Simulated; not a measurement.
AlGeH4O2F3: several calculations on one system

### Relaxation

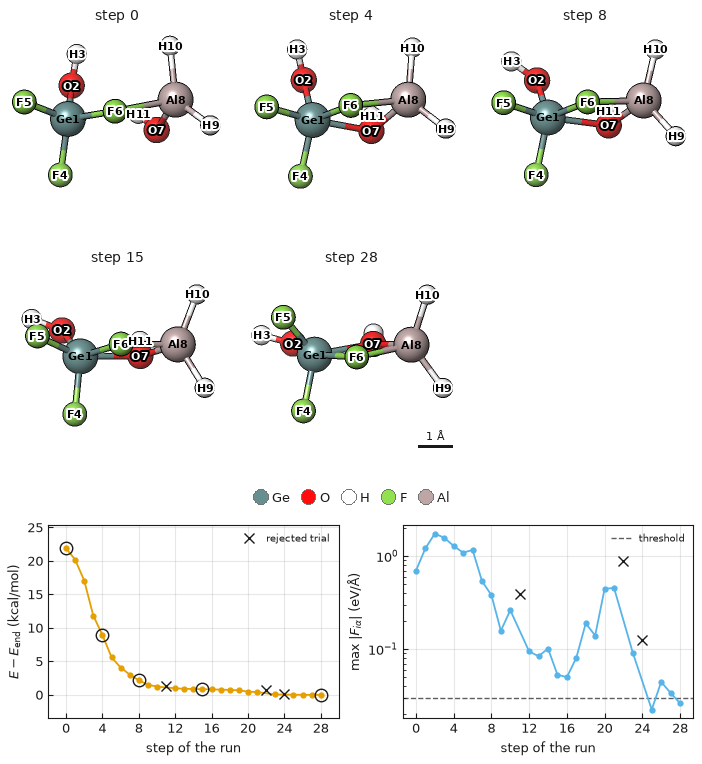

Frames of a relaxation of AlGeH$_{4}$O$_{2}$F$_{3}$, marked on the history of the run. The picture is a ball-and-stick view, seen from a free direction.

The run was meant to prepare an end point of a later path (reaction) calculation, from a guessed geometry; whether the relaxed structure still is that end point isn't judged here.

Theory: RKS PBE/def2-SVP.

The input:
```yaml
crystal:
  periodic: [false, false, false]
  atoms:
    - { symbol: Ge, position_ang: [-0.020497, 0.048693, 0.09266] }
    - { symbol: O, position_ang: [-0.060044, 0.102463, 1.856286] }
    - { symbol: H, position_ang: [-0.909439, -0.254322, 2.18964] }
    - { symbol: F, position_ang: [1.45166, 0.620231, -0.569203] }
    - { symbol: F, position_ang: [-1.297092, 0.978787, -0.604587] }
    - { symbol: F, position_ang: [-0.409764, -1.582799, -0.565114] }
    - { symbol: O, position_ang: [1.603137, -2.138355, 1.2414] }
    - { symbol: Al, position_ang: [0.293135, -3.143762, 0.628451] }
    - { symbol: H, position_ang: [0.712365, -4.216805, -0.46678] }
    - { symbol: H, position_ang: [-1.01644, -3.23611, 1.56415] }
    - { symbol: H, position_ang: [1.408679, -1.54902, 2.011396] }
basis:
  gaussian: { orbitals: def2-SVP }
hamiltonian:
  xc: pbe
relax:
  f_tol: 0.03
  max_steps: 50
```

Command:
```bash
dft run input.yaml --threads 4 --pin off --max-ram 5120MiB --backend cpu --events-out ev --progress --plain --runs-dir out
```

Question: What happens along the run?

Answer: The atom that moves furthest after the best rigid fit is H3 (2.00 Å). Largest moves by element: H 2.00 Å, F 1.15 Å, O 1.04 Å, Ge 0.53 Å, Al 0.50 Å. Among the contacts that change: Ge1–O7 2.956 → 1.879 Å, F6–Al8 2.087 → 1.815 Å, Ge1–F6 1.802 → 2.061 Å, O7–Al8 1.761 → 1.919 Å. New bonds form, among them: Ge1–O7 (2.96 → 1.88 Å). Among the angles between lasting bonds that change: O2–Ge1–F6 112.8° → 161.6°, F4–Ge1–F6 110.3° → 86.6°, Al8–O7–H11 117.7° → 139.3°. Among other motions, torsion angles change about Ge1–O2 by about 90°, O7–Al8 by about 75°, F6–Al8 by about 25°. Over 25 accepted moves (28 points after the start) the energy falls by 21.9 kcal/mol. Largest force component: 0.7 eV/Å at the start, 0.026 eV/Å at the end. The line search rejected the trial steps at points 11, 22, 24 of the run, counted from 0. From step 0 to 4: O7 moves most (0.68 Å), energy −12.9 kcal/mol. From step 4 to 8: H3 moves most (0.70 Å), energy −6.78 kcal/mol. From step 8 to 15: H3 moves most (0.62 Å), energy −1.33 kcal/mol. From step 15 to 28: F5 moves most (0.73 Å), energy −0.84 kcal/mol.

```csv
step,"E − E(0), kcal/mol","largest force component, eV/Å",note
0,0.00,0.6994,
1,-1.69,1.2145,
2,-4.82,1.7453,
3,-10.06,1.5739,
4,-12.94,1.2854,
5,-16.27,1.0890,
6,-17.81,1.1657,
7,-18.86,0.5384,
8,-19.72,0.3803,
9,-20.37,0.1576,
10,-20.66,0.2623,
11,-20.50,0.3899,rejected
12,-20.91,0.0944,
13,-20.98,0.0840,
14,-21.01,0.1016,
15,-21.05,0.0531,
16,-21.07,0.0500,
17,-21.11,0.0808,
18,-21.14,0.1893,
19,-21.21,0.1400,
20,-21.40,0.4454,
21,-21.48,0.4549,
22,-21.18,0.8889,rejected
23,-21.83,0.0909,
24,-21.81,0.1249,rejected
25,-21.87,0.0225,
26,-21.88,0.0445,
27,-21.89,0.0339,
28,-21.89,0.0263,
```

### Relaxation

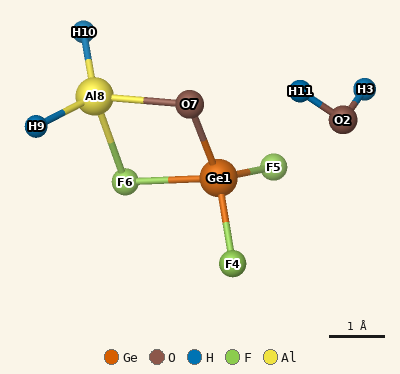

This is the input geometry for a relaxation of AlGeH$_{4}$O$_{2}$F$_{3}$. The picture is a ball-and-stick view, seen at a tilt.

The run was meant to prepare an end point of a later path (reaction) calculation, from a guessed geometry; whether the relaxed structure still is that end point isn't judged here.

The calculation used an electronic-structure code, RKS PBE/def2-SVP.

Input
```yaml
crystal:
  periodic: [false, false, false]
  atoms:
    - { symbol: Ge, position_ang: [0.111448, -0.630528, -0.040222] }
    - { symbol: O, position_ang: [0.643021, 0.655279, 2.561866] }
    - { symbol: H, position_ang: [-0.276049, 0.779614, 2.871434] }
    - { symbol: F, position_ang: [1.310878, 0.329011, -0.817785] }
    - { symbol: F, position_ang: [-1.357238, 0.274316, -0.005151] }
    - { symbol: F, position_ang: [-0.250928, -2.00146, -1.264697] }
    - { symbol: O, position_ang: [0.46945, -1.867354, 1.147801] }
    - { symbol: Al, position_ang: [0.135724, -3.388602, 0.129617] }
    - { symbol: H, position_ang: [1.455072, -4.13652, -0.357541] }
    - { symbol: H, position_ang: [-1.268931, -4.065265, 0.459007] }
    - { symbol: H, position_ang: [0.783254, -0.31949, 2.693972] }
basis:
  gaussian: { orbitals: def2-SVP }
hamiltonian:
  xc: pbe
relax:
  f_tol: 0.03
  max_steps: 50
```

Launched with:
```bash
dft run input.yaml --threads 4 --pin off --max-ram 5120MiB --backend cpu --events-out ev --progress --plain --runs-dir out
```

**Predict the outcome.**

Over 8 geometry steps the energy falls by 12.2 kcal/mol. The largest force component goes from 0.92 to 0.014 eV/Å. H3 moves most after the best rigid fit: 0.52 Å. By element the largest moves are H 0.52 Å, O 0.50 Å, Ge 0.36 Å, F 0.30 Å, Al 0.05 Å. Some distances before and after: Ge1–O2 2.951 → 2.125 Å, F6–Al8 2.004 → 1.935 Å, Ge1–F6 1.874 → 1.926 Å, Ge1–F5 1.725 → 1.743 Å. New bonds form, among them: Ge1–O2 (2.95 → 2.13 Å). Among the angles between lasting bonds that change: F4–Ge1–F6 104.3° → 97.3°, F5–Ge1–F6 103.4° → 96.7°, H3–O2–H11 102.4° → 106.2°.

The structure at the end:

```xyz
11

Ge    0.1739   -0.5962    0.3132
O     0.5878    0.4784    2.0992
H    -0.2451    0.9174    2.3732
F     1.3383    0.3193   -0.5775
F    -1.3526    0.2452    0.2969
F    -0.2536   -1.8632   -1.0730
O     0.5025   -1.9987    1.2920
Al    0.1359   -3.3609    0.0885
H     1.4398   -4.0827   -0.4841
H    -1.2473   -4.1050    0.3828
H     0.6759   -0.3246    2.6671
```

After the run, drawn alike:

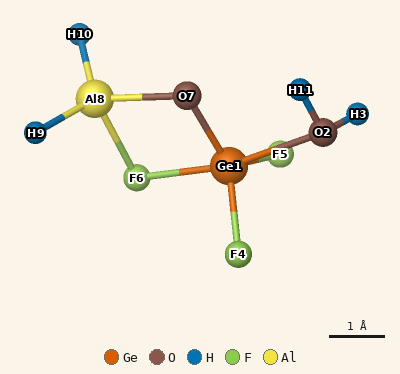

Limits of the set-up: the start holds two separate molecules, 2.2 Å apart at their closest, whose relative position is a soft coordinate and is computed without a dispersion correction.

### Path

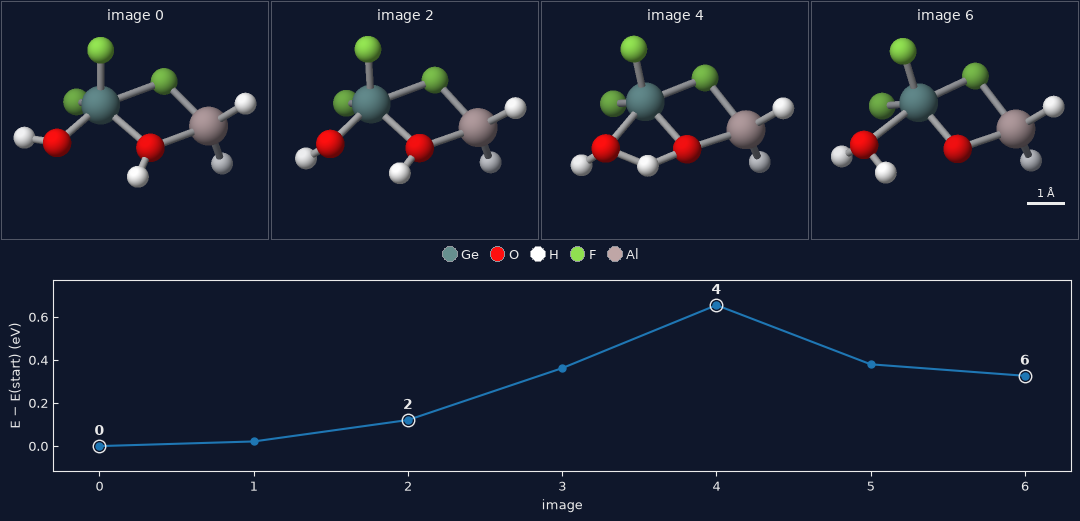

A nudged-elastic-band calculation for AlGeH$_{4}$O$_{2}$F$_{3}$. Images are numbered from 0 (start) to 6 (end). A ball-and-stick model, seen at a tilt.

Theory: RKS PBE/def2-SVP. Run with 5 movable images; climbing image; force threshold 0.05 eV/Å; iteration limit 60; starting path through a guess of the saddle point.

> What happens along the path, and what is the barrier?

A hydrogen atom shifts from one atom to another. Breaking: H–O (0.98 → 2.17 Å). Forming: H–O (2.41 → 0.99 Å). Forward barrier 0.66 eV, backward barrier 0.33 eV, with image 4 at the top; the reaction energy is +0.33 eV. The band converged in 30 iterations. The largest component of the band force went from 16 to 0.035 eV/Å. The climbing image converged on the top of the path. Its vibrational analysis gives one imaginary mode (1010i cm⁻¹), as a transition state must have.

The run took 4.9 min on 4 threads of Arm Neoverse V2, with other jobs on the host, peak memory 0.22 GiB.
